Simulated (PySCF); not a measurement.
**C$_{6}$H$_{6}$F$_{2}$O: density, localisation and related maps**

The calculation's input:

```
{"job": {"kind": "nmr", "xc": "PBE0", "basis": "pcSseg-1"}, "charge": 0, "multiplicity": 1}
C      2.208262    -0.254844    -0.369928
C      1.006833     0.134299    -0.756814
C     -0.232962    -0.098820     0.027606
C     -0.456950    -1.408363     0.669391
O     -1.273427    -1.688571     1.480925
F      0.372766    -2.377521     0.202611
C     -0.850958     1.086344     0.771326
C     -1.530951     0.563329    -0.431477
F     -1.484583     1.287618    -1.573145
H      3.077787    -0.053458    -0.969666
H      2.372929    -0.797579     0.545486
H      0.871386     0.688493    -1.675178
H     -1.295723     0.886895     1.733884
H     -0.326554     2.025230     0.684294
H     -2.462268     0.014939    -0.361230
```

Launched as:

```sh
OMP_NUM_THREADS=1 python probes_run.py task.json out
```

Geometry: GFN2-xTB.

These are results of PBE0/pcSseg-1, SCF density, gas phase, non-relativistic (PySCF 2.14.0), not measurements.

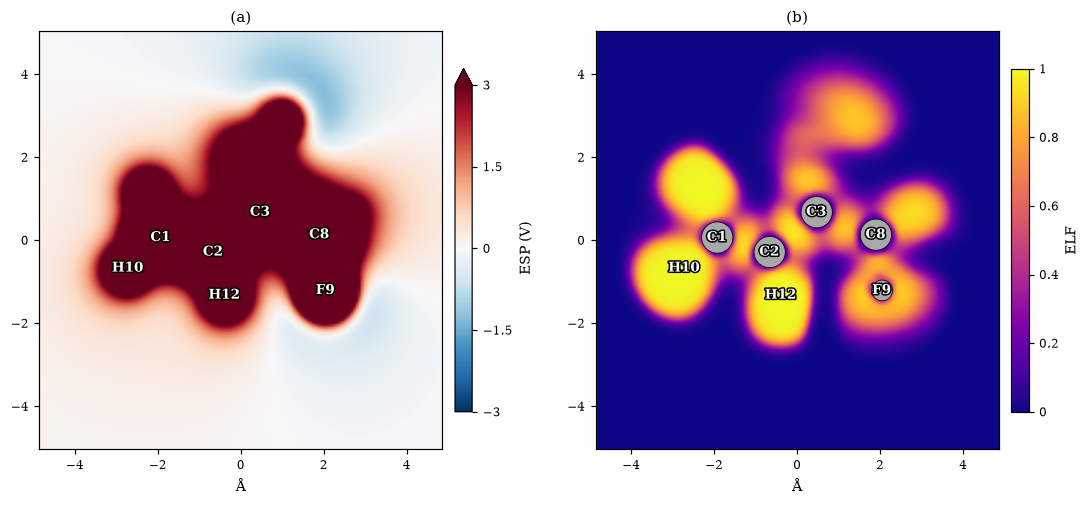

Figure 1. (a) electrostatic potential; (b) electron localisation function on the plane of atoms C2, C3 and C8. Grey discs cover the atomic cores in the ELF map.

### Describe what can be read from this map.

- The section cuts through C, F and H sites.
- C–C (1.32 Å): the ELF peaks at about 0.95 between the atoms; a short, multiple covalent bond.
- C–F (1.35 Å): the ELF peaks at about 0.85 between the atoms, as expected for a polar covalent bond.
- C–H (1.08 Å): the ELF climbs to about 1 towards the hydrogen, as it does in any bond to H (an ordinary covalent bond to hydrogen).
- C–C (1.49 Å): the ELF peaks at about 0.95 between the atoms: localised, covalent bonding.
- C–C (1.53 Å): the ELF peaks at about 0.90 between the atoms; a covalent bond.
- The ELF also peaks beside F9 and O5, away from the bonds: lone-pair regions.
- In this plane, outside the dense part of the molecule, the potential is most negative (−1.3 V) near O5, which lies off the plane.

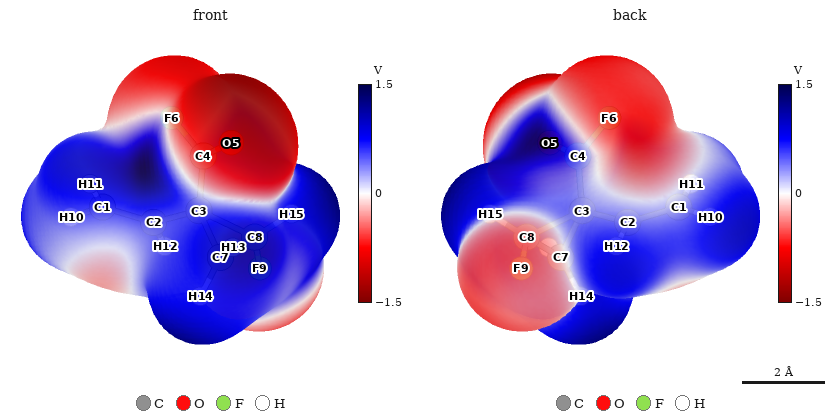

Figure 2. The electrostatic potential painted on the density surface at 0.002 e/bohr³, seen from the front and from behind; the colour scale runs from red (negative) to blue (positive).

### Which sites attract a positive test charge, and which a negative one?

A positive charge is drawn to the negative regions and a negative charge to the positive ones. The most negative region (about −1.4 V) lies over O5, the most positive (about +1.4 V) over the π face of C4. O5 is a likely acceptor of a hydrogen bond.

### What dipole moment does the calculation give?

Its dipole moment is 2.16 D.

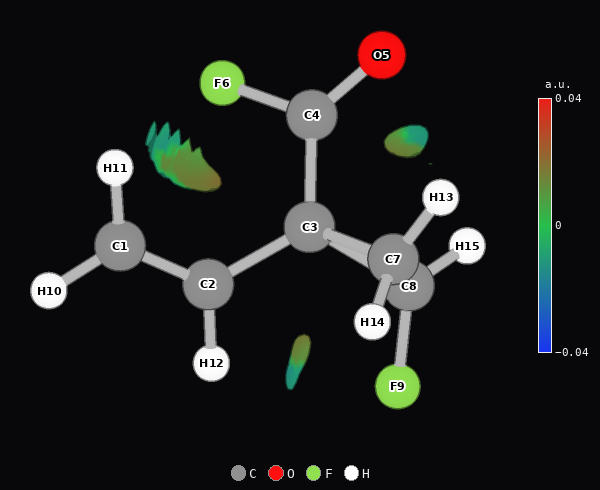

Figure 3. Non-covalent interaction (NCI) plot: the surface where the reduced density gradient is 0.5, for densities under 0.05 a.u., coloured by sign(λ₂)ρ; seen across its widest extent.

### Identify the weak interactions.

- Between H12 and C2 on one side and F9 and C8 on the other: a weak contact, attractive (blue-green) on one side and crowded (olive to red) on the other
- Between F6 and C4 on one side and C2 and C1 on the other: a weak contact, attractive (blue-green) on one side and crowded (olive to red) on the other
- Near H13, O5 and C7: mostly steric crowding (olive to red)

Cost: the PBE0/pcSseg-1 NMR shielding run behind this (15 atoms in its input) took 26 s of wall time on one thread of Arm Neoverse V2, with a peak memory of 0.74 GiB. The host was shared, so the time is rough.
